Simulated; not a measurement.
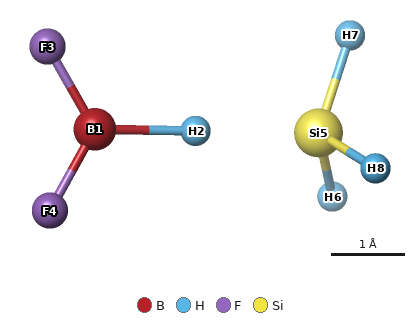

The structure as given in the input (ball-and-stick view, seen at a tilt; atoms are numbered from 1 in the order of the input). Bond lengths as drawn: B–F 1.32 Å, B–H 1.44 Å and H–Si 1.46 Å.

BSiH4F2: geometry relaxation

The run: geometry relaxation of BSiH4F2, multiplicity 2. Method and program: UHF/def2-SVP.

The input holds or restrains some coordinates. It belongs to a series of runs on one base structure; here: pulled along the bonds that form and break, towards end A. Figures and captions count atoms from 1; the log counts them from 0 in places.

### What the program printed
```
The last accepted step is kept in [file] (removed where the run ends without a failure and the disk answers)
Engine: dft, aarch64-unknown-linux-gnu
Functional definition: HF
  exchange = exact_x
  correlation = 0
838 factors; integrals over basis functions are off by at most 5.8e-4 eV
mean field evaluation 1: about -13999.3109 eV, gradient 2.2e1 eV
mean field evaluation 2: about -13999.4075 eV, gradient 2.2e1 eV
mean field evaluation 4: about -14001.9220 eV, gradient 2.4e0 eV
mean field evaluation 8: about -14002.0057 eV, gradient 3.1e-1 eV
mean field -14002.00749693 eV, -514.5642846105 hartree, gradient 3.7e-5 eV, S^2 0.773056; 0 other end points of the search recorded, 0 dependent functions left out
the calculation of the forces begins
reference -14002.00749693 eV, -514.5642846105 hartree; 21, 20 occupied and 59, 60 virtual orbitals, 838 factors
relax step   1: F+E_penalty+E_count = -14002.00749693 eV  Δ(F+E_penalty+E_count) = +0.000e0 eV  max|allowed force component| = 1.928e0 eV/Å  E_restraint = 13.08750000 eV  max|allowed force component, restraints' pulls added| = 3.643e1 eV/Å  Δτ_max = 0.0000 Å  (42 SCF iters, accepted)
  distance H 1 - Si 4 = 1.7600 Å
  distance B 0 - H 1 = 1.4400 Å
these checks for a lower state are left out or cut short: starts, cluster_reference, orbital_swaps, neighbouring_geometries, increment
838 factors; integrals over basis functions are off by at most 6.0e-4 eV
mean field evaluation 16: about -14001.7636 eV, gradient 7.7e0 eV
mean field -14002.61562298 eV, -514.5866328309 hartree, gradient 8.5e-6 eV, S^2 0.760712; 0 other end points of the search recorded, 0 dependent functions left out
the calculation of the forces begins
reference -14002.61562298 eV, -514.5866328309 hartree; 21, 20 occupied and 59, 60 virtual orbitals, 838 factors
relax step   2: F+E_penalty+E_count = -14002.61562298 eV  Δ(F+E_penalty+E_count) = -6.081e-1 eV  max|allowed force component| = 1.874e0 eV/Å  E_restraint = 4.36540272 eV  max|allowed force component, restraints' pulls added| = 1.973e1 eV/Å  Δτ_max = 0.1949 Å  (40 SCF iters, accepted)
  distance H 1 - Si 4 = 2.1238 Å
  distance B 0 - H 1 = 1.2491 Å
these checks for a lower state are left out or cut short: starts, cluster_reference, orbital_swaps, neighbouring_geometries, increment
838 factors; integrals over basis functions are off by at most 5.6e-4 eV
mean field -14002.74374800 eV, -514.5913413382 hartree, gradient 7.8e-5 eV, S^2 0.763512; 0 other end points of the search recorded, 0 dependent functions left out
the calculation of the forces begins
reference -14002.74374800 eV, -514.5913413382 hartree; 21, 20 occupied and 59, 60 virtual orbitals, 838 factors
relax step   3: F+E_penalty+E_count = -14002.74374800 eV  Δ(F+E_penalty+E_count) = -1.281e-1 eV  max|allowed force component| = 2.296e0 eV/Å  E_restraint = 0.48003112 eV  max|allowed force component, restraints' pulls added| = 4.613e0 eV/Å  Δτ_max = 0.1949 Å  (38 SCF iters, accepted)
  distance H 1 - Si 4 = 2.5016 Å
  distance B 0 - H 1 = 1.1068 Å
these checks for a lower state are left out or cut short: starts, cluster_reference, orbital_swaps, neighbouring_geometries, increment
838 factors; integrals over basis functions are off by at most 6.7e-4 eV
mean field evaluation 32: about -14002.8451 eV, gradient 4.1e0 eV
mean field -14003.14013913 eV, -514.6059084437 hartree, gradient 8.0e-5 eV, S^2 0.758683; 0 other end points of the search recorded, 0 dependent functions left out
the calculation of the forces begins
reference -14003.14013913 eV, -514.6059084437 hartree; 21, 20 occupied and 59, 60 virtual orbitals, 838 factors
relax step   4: F+E_penalty+E_count = -14003.14013913 eV  Δ(F+E_penalty+E_count) = -3.964e-1 eV  max|allowed force component| = 6.064e-1 eV/Å  E_restraint = 0.00167756 eV  max|allowed force component, restraints' pulls added| = 9.572e-1 eV/Å  Δτ_max = 0.1947 Å  (37 SCF iters, accepted)
  distance H 1 - Si 4 = 2.6586 Å
  distance B 0 - H 1 = 1.2005 Å
these checks for a lower state are left out or cut short: starts, cluster_reference, orbital_swaps, neighbouring_geometries, increment
838 factors; integrals over basis functions are off by at most 6.9e-4 eV
mean field -14003.19751127 eV, -514.6080168311 hartree, gradient 7.9e-5 eV, S^2 0.753974; 0 other end points of the search recorded, 0 dependent functions left out
the calculation of the forces begins
reference -14003.19751127 eV, -514.6080168311 hartree; 21, 20 occupied and 59, 60 virtual orbitals, 838 factors
relax step   5: F+E_penalty+E_count = -14003.19751127 eV  Δ(F+E_penalty+E_count) = -5.737e-2 eV  max|allowed force component| = 1.715e0 eV/Å  E_restraint = 0.00237810 eV  max|allowed force component, restraints' pulls added| = 1.443e0 eV/Å  Δτ_max = 0.1942 Å  (36 SCF iters, accepted)
  distance H 1 - Si 4 = 2.6691 Å
  distance B 0 - H 1 = 1.1987 Å
these checks for a lower state are left out or cut short: starts, cluster_reference, orbital_swaps, neighbouring_geometries, increment
838 factors; integrals over basis functions are off by at most 6.8e-4 eV
mean field -14003.25877072 eV, -514.6102680744 hartree, gradient 8.8e-5 eV, S^2 0.754967; 0 other end points of the search recorded, 0 dependent functions left out
the calculation of the forces begins
reference -14003.25877072 eV, -514.6102680744 hartree; 21, 20 occupied and 59, 60 virtual orbitals, 838 factors
relax step   6: F+E_penalty+E_count = -14003.25877072 eV  Δ(F+E_penalty+E_count) = -6.126e-2 eV  max|allowed force component| = 4.884e-1 eV/Å  E_restraint = 0.00445140 eV  max|allowed force component, restraints' pulls added| = 1.980e-1 eV/Å  Δτ_max = 0.0762 Å  (36 SCF iters, accepted)
  distance H 1 - Si 4 = 2.6770 Å
  distance B 0 - H 1 = 1.1928 Å
these checks for a lower state are left out or cut short: starts, cluster_reference, orbital_swaps, neighbouring_geometries, increment
838 factors; integrals over basis functions are off by at most 6.7e-4 eV
mean field -14003.25996256 eV, -514.6103118736 hartree, gradient 8.7e-5 eV, S^2 0.754933; 0 other end points of the search recorded, 0 dependent functions left out
the calculation of the forces begins
reference -14003.25996256 eV, -514.6103118736 hartree; 21, 20 occupied and 59, 60 virtual orbitals, 838 factors
relax step   7: F+E_penalty+E_count = -14003.25996256 eV  Δ(F+E_penalty+E_count) = -1.192e-3 eV  max|allowed force component| = 4.878e-1 eV/Å  E_restraint = 0.00392077 eV  max|allowed force component, restraints' pulls added| = 1.576e-1 eV/Å  Δτ_max = 0.0444 Å  (35 SCF iters, accepted)
  distance H 1 - Si 4 = 2.6761 Å
  distance B 0 - H 1 = 1.1919 Å
these checks for a lower state are left out or cut short: starts, cluster_reference, orbital_swaps, neighbouring_geometries, increment
838 factors; integrals over basis functions are off by at most 6.2e-4 eV
mean field evaluation 64: about -14003.2652 eV, gradient 8.1e-3 eV
mean field -14003.26523216 eV, -514.6105055278 hartree, gradient 8.2e-5 eV, S^2 0.754820; 0 other end points of the search recorded, 0 dependent functions left out
the calculation of the forces begins
reference -14003.26523216 eV, -514.6105055278 hartree; 21, 20 occupied and 59, 60 virtual orbitals, 838 factors
relax step   8: F+E_penalty+E_count = -14003.26523216 eV  Δ(F+E_penalty+E_count) = -5.270e-3 eV  max|allowed force component| = 4.946e-1 eV/Å  E_restraint = 0.00396617 eV  max|allowed force component, restraints' pulls added| = 6.410e-2 eV/Å  Δτ_max = 0.1443 Å  (36 SCF iters, accepted)
  distance H 1 - Si 4 = 2.6761 Å
  distance B 0 - H 1 = 1.1922 Å
```

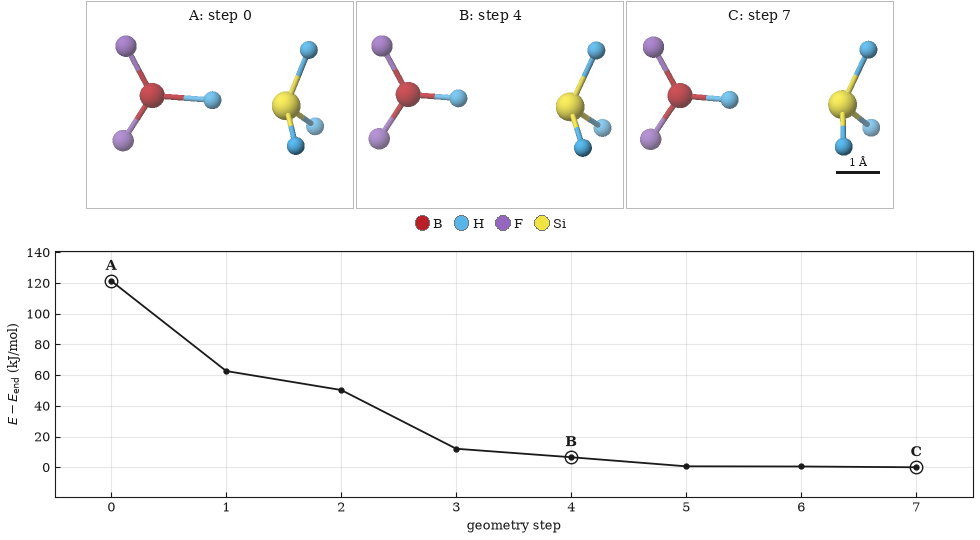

Frames of the restrained relaxation (ball-and-stick view, seen at a tilt) above the curves, on which the letters mark them (the first geometry is step 0 here and step 1 in the log).

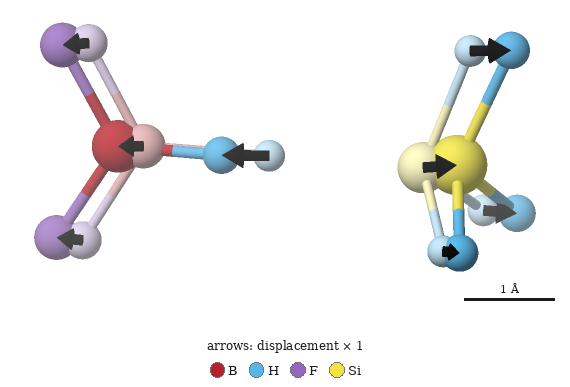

Start (faint) and end (solid) with the displacements as black arrows, at true length (ball-and-stick view, seen at a tilt). The two geometries are laid on each other by the best rigid fit. After 7 geometry steps the energy has fallen by 121.4 kJ/mol. The largest force component goes from 1.9 to 0.49 eV/Å. H2 moves most after the best rigid fit: 0.54 Å. Largest moves by element: H 0.54 Å, Si 0.39 Å, F 0.30 Å, B 0.29 Å. Among the contacts that change: B1–H2 1.440 → 1.192 Å, Si5–H8 1.460 → 1.486 Å, Si5–H6 1.460 → 1.484 Å, B1–F3 1.320 → 1.304 Å. Among the angles that change: F3–B1–F4 120.0° → 117.8°. (Atoms are counted from 1 in the order of the input.)

```
838 factors; integrals over basis functions are off by at most 6.2e-4 eV
mean field -14003.26523216 eV, -514.6105055278 hartree, gradient 8.7e-5 eV, S^2 0.754820; 1 other end points of the search recorded, 0 dependent functions left out
the calculation of the forces begins
reference -14003.26523216 eV, -514.6105055278 hartree; 21, 20 occupied and 59, 60 virtual orbitals, 838 factors
Total energy: -14003.26523216 eV, -514.6105055278 hartree
Atom 0 at    -0.016078     0.020355    -0.284620 Å, force    -0.003961     0.049006    -0.117996 eV/Å
Atom 1 at    -0.018165     0.062137     0.906833 Å, force    -0.007325     0.002571    -0.405641 eV/Å
Atom 2 at     1.101796     0.001419    -0.955965 Å, force    -0.013510    -0.011576     0.021145 eV/Å
Atom 3 at    -1.131238    -0.004127    -0.959813 Å, force     0.003222    -0.012592     0.007823 eV/Å
Atom 4 at     0.045504    -0.049273     3.579868 Å, force    -0.004037    -0.000949     0.494601 eV/Å
Atom 5 at    -0.760935    -1.196547     4.065917 Å, force     0.025627     0.036646     0.004323 eV/Å
Atom 6 at     1.412995    -0.072710     4.153678 Å, force    -0.034931     0.000991     0.018895 eV/Å
Atom 7 at    -0.633880     1.238746     3.876301 Å, force     0.034915    -0.064096    -0.023151 eV/Å
Dipole moment:     0.004255     0.002030     0.168642 e Å
```

### Trajectory as extended XYZ (Å, eV, eV/Å), 8 frames, from step=1 to step=8
```
8
Properties=species:S:1:pos:R:3:forces:R:3 step=1 energy=-14002.00750
B     0.0000    0.0000    0.0000    0.0018  -0.0002  -0.0848
H     0.0000    0.0000    1.4400   -0.0007   0.0001  -1.9278
F     1.1431    0.0000   -0.6600   -0.9329   0.0002   0.3078
F    -1.1431    0.0000   -0.6600    0.9299   0.0002   0.3095
Si    0.0000    0.0000    3.2000    0.0090  -0.0020   1.0080
H    -0.7436   -1.1581    3.6874   -0.2711  -0.4219   0.1279
H     1.3747   -0.0649    3.6874    0.4949  -0.0235   0.1318
H    -0.6311    1.2230    3.6874   -0.2310   0.4470   0.1277
8
Properties=species:S:1:pos:R:3:forces:R:3 step=2 energy=-14002.61562
B     0.0000    0.0000   -0.0040    0.0006   0.0000   0.3808
H     0.0000    0.0000    1.2451   -0.0003   0.0000  -1.8738
F     1.1373    0.0000   -0.6598   -0.6110   0.0001   0.0439
F    -1.1374    0.0000   -0.6598    0.6093   0.0001   0.0450
Si    0.0001    0.0000    3.3688    0.0042  -0.0011  -0.0025
H    -0.7531   -1.1730    3.6973   -0.5081  -0.7903   0.4675
H     1.3923   -0.0657    3.6973    0.9371  -0.0443   0.4718
H    -0.6392    1.2387    3.6973   -0.4318   0.8354   0.4671
8
Properties=species:S:1:pos:R:3:forces:R:3 step=3 energy=-14002.74375
B     0.0000    0.0000   -0.0447   -0.0004   0.0000  -2.1175
H     0.0000    0.0000    1.0621    0.0000   0.0001   2.2958
F     1.1338    0.0000   -0.6835   -0.1073   0.0001  -0.4773
F    -1.1338    0.0000   -0.6835    0.1067   0.0001  -0.4766
Si    0.0002    0.0000    3.5637    0.0000   0.0000  -0.2709
H    -0.7724   -1.2030    3.7226   -0.3619  -0.5629   0.3479
H     1.4280   -0.0674    3.7228    0.6701  -0.0317   0.3511
H    -0.6556    1.2704    3.7226   -0.3073   0.5945   0.3475
8
Properties=species:S:1:pos:R:3:forces:R:3 step=4 energy=-14003.14014
B    -0.0002    0.0000   -0.2244   -0.0007   0.0014   0.6064
H     0.0000    0.0001    0.9761    0.0001  -0.0005  -0.6011
F     1.1273    0.0001   -0.8752   -0.0813  -0.0004  -0.2679
F    -1.1279    0.0001   -0.8747    0.0810  -0.0004  -0.2678
Si    0.0005   -0.0001    3.6347    0.0055  -0.0008  -0.4837
H    -0.7807   -1.2160    3.9145   -0.0003   0.0003   0.3375
H     1.4437   -0.0682    3.9169   -0.0038   0.0002   0.3394
H    -0.6627    1.2841    3.9142   -0.0005   0.0001   0.3373
8
Properties=species:S:1:pos:R:3:forces:R:3 step=5 energy=-14003.19751
B    -0.0004    0.0007   -0.3340   -0.0007  -0.0121   0.2690
H    -0.0001    0.0002    0.8647   -0.0001   0.0047  -0.5444
F     1.1223   -0.0002   -0.9946   -0.0728   0.0039  -0.1059
F    -1.1234   -0.0002   -0.9940    0.0724   0.0039  -0.1060
Si    0.0013   -0.0002    3.5338    0.0074  -0.0013   1.7154
H    -0.7551   -1.1761    4.1008    0.1540   0.2390  -0.4088
H     1.3964   -0.0660    4.1053   -0.2908   0.0137  -0.4106
H    -0.6409    1.2419    4.1003    0.1304  -0.2518  -0.4087
8
Properties=species:S:1:pos:R:3:forces:R:3 step=6 energy=-14003.25877
B    -0.0005   -0.0095   -0.2882   -0.0007   0.1798   0.1144
H    -0.0003   -0.0064    0.9046   -0.0002  -0.0695  -0.4062
F     1.1202    0.0063   -0.9522   -0.0282  -0.0564  -0.1053
F    -1.1214    0.0063   -0.9519    0.0279  -0.0564  -0.1052
Si    0.0015    0.0007    3.5816    0.0014   0.0040   0.4884
H    -0.7662   -1.1927    4.0280    0.0630   0.0981   0.0036
H     1.4170   -0.0660    4.0332   -0.1166   0.0051   0.0062
H    -0.6503    1.2614    4.0272    0.0535  -0.1048   0.0040
8
Properties=species:S:1:pos:R:3:forces:R:3 step=7 energy=-14003.25996
B    -0.0016   -0.0010   -0.2862   -0.0032   0.1556  -0.0286
H    -0.0034    0.0379    0.9051    0.0006  -0.0517  -0.3919
F     1.1181   -0.0090   -0.9536   -0.0287  -0.0485  -0.0408
F    -1.1197   -0.0097   -0.9565    0.0285  -0.0486  -0.0426
Si    0.0040   -0.0069    3.5808    0.0018  -0.0001   0.4878
H    -0.7646   -1.1955    4.0331    0.0453   0.0705   0.0070
H     1.4154   -0.0705    4.0405   -0.0843   0.0027   0.0079
H    -0.6482    1.2547    4.0190    0.0399  -0.0799   0.0012
8
Properties=species:S:1:pos:R:3:forces:R:3 step=8 energy=-14003.26523
B    -0.0161    0.0204   -0.2846   -0.0040   0.0490  -0.1180
H    -0.0182    0.0621    0.9068   -0.0073   0.0026  -0.4056
F     1.1018    0.0014   -0.9560   -0.0135  -0.0116   0.0211
F    -1.1312   -0.0041   -0.9598    0.0032  -0.0126   0.0078
Si    0.0455   -0.0493    3.5799   -0.0040  -0.0009   0.4946
H    -0.7609   -1.1965    4.0659    0.0256   0.0366   0.0043
H     1.4130   -0.0727    4.1537   -0.0349   0.0010   0.0189
H    -0.6339    1.2387    3.8763    0.0349  -0.0641  -0.0232
```

This output came from the following input.

### The input
```yaml
crystal:
  periodic: [false, false, false]
  atoms:
    - { symbol: B, position_ang: [0.0, 0.0, 0.0] }
    - { symbol: H, position_ang: [0.0, 0.0, 1.44] }
    - { symbol: F, position_ang: [1.1431, 0.0, -0.66] }
    - { symbol: F, position_ang: [-1.1431, 0.0, -0.66] }
    - { symbol: Si, position_ang: [0.0, 0.0, 3.2] }
    - { symbol: H, position_ang: [-0.7436, -1.1581, 3.6874] }
    - { symbol: H, position_ang: [1.3747, -0.0649, 3.6874] }
    - { symbol: H, position_ang: [-0.6311, 1.223, 3.6874] }
magnetization:
  spin_polarized: true
  initial_magnetization: 1
basis:
  gaussian: { orbitals: def2-SVP }
hamiltonian:
  xc: hf
relax:
  f_tol: 0.15
  max_steps: 25
  restrain:
    - { distance: [1, 4], at: 2.66, k: 30.0 }
    - { distance: [0, 1], at: 1.19, k: 30.0 }
```

Run as:
```bash
dft run input.yaml --threads 2 --pin off --max-ram 3072MiB --backend cpu --events-out ev --progress --plain --runs-dir out
```

### Summary

```json
{"quantity": "outcome", "value": "converged under the restraints of the input"}
{"quantity": "total energy", "value": "−14003.2652 eV"}
{"quantity": "mean-field energy", "value": "−14003.2652 eV"}
{"quantity": "⟨S²⟩", "value": "0.755"}
{"quantity": "largest force (length of the vector) at the end, held atoms and coordinates included", "value": "0.495 eV/Å"}
{"quantity": "hardware", "value": "2 threads of Arm Neoverse V1, 24 GiB of memory available, shared host"}
{"quantity": "wall time", "value": "8.3 s (CPU time 15 s)"}
{"quantity": "peak memory", "value": "0.16 GiB"}
```
